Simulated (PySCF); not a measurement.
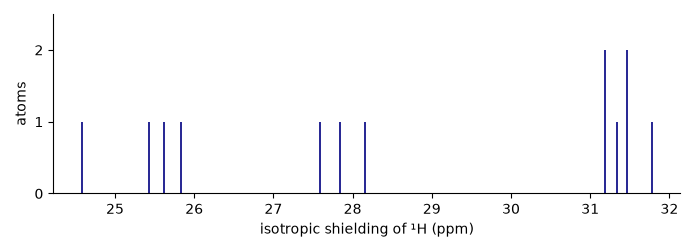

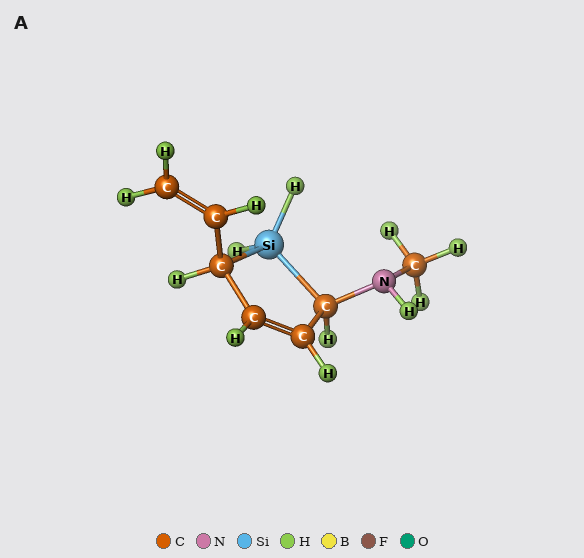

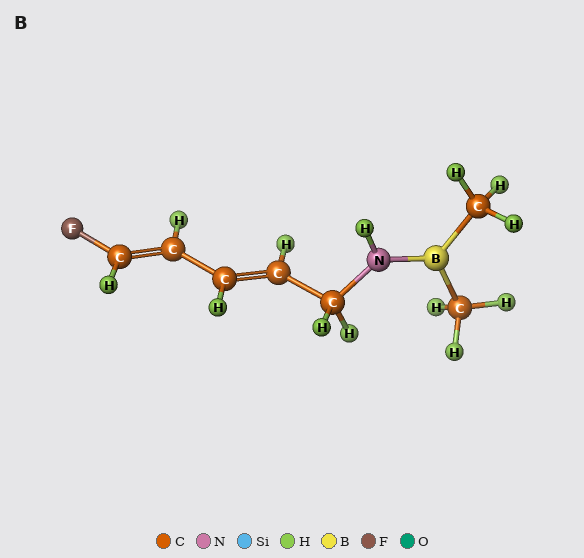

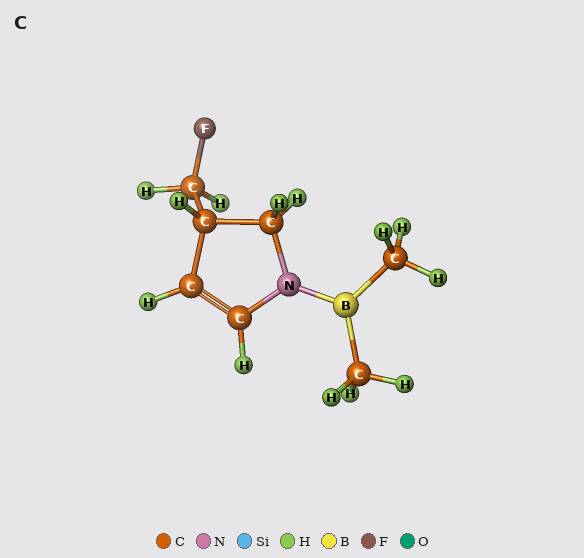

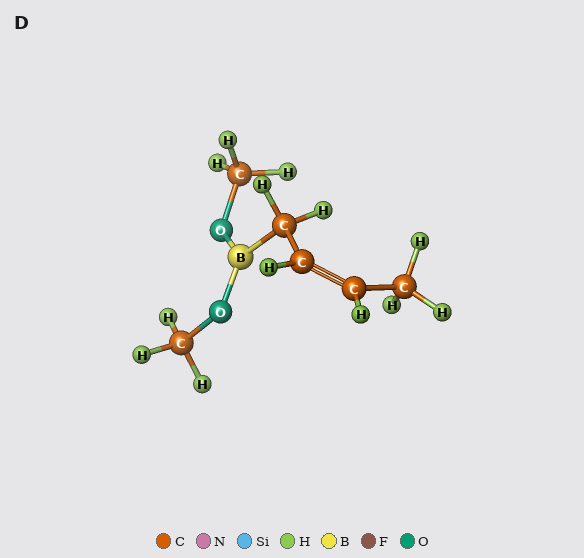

The sticks are computed shieldings of one of the molecules, for one fixed geometry (GFN2-xTB) with near-equal lines merged to their mean. Low shielding means a high chemical shift. Method: GIAO PBE0/pcSseg-1 NMR shielding, non-relativistic, gas phase (PySCF 2.14.0).

Which molecule gives this pattern?

Answer. B, `CB(C)NC/C=C/C=C/F`. Its 13 H atoms give lines at 24.58, 25.42, 25.61, 25.83, 27.59, 27.83, 28.16, 31.19 (2 atoms), 31.33, 31.47 (2 atoms), 31.78 ppm.

The geometry is semi-empirical. Around B, Si such bond lengths and angles can be off by a tenth of an ångström or more and by several degrees, and values that hang on the shape move with them.

Run times: 4 timed runs behind this (PBE0/pcSseg-1 NMR shielding; inputs of 22 to 23 atoms) took 33 to 52 s of wall time each, on one thread of Intel Xeon 6975P-C or Intel Xeon Platinum 8375C. The hosts were shared with other jobs, which can slow a run.
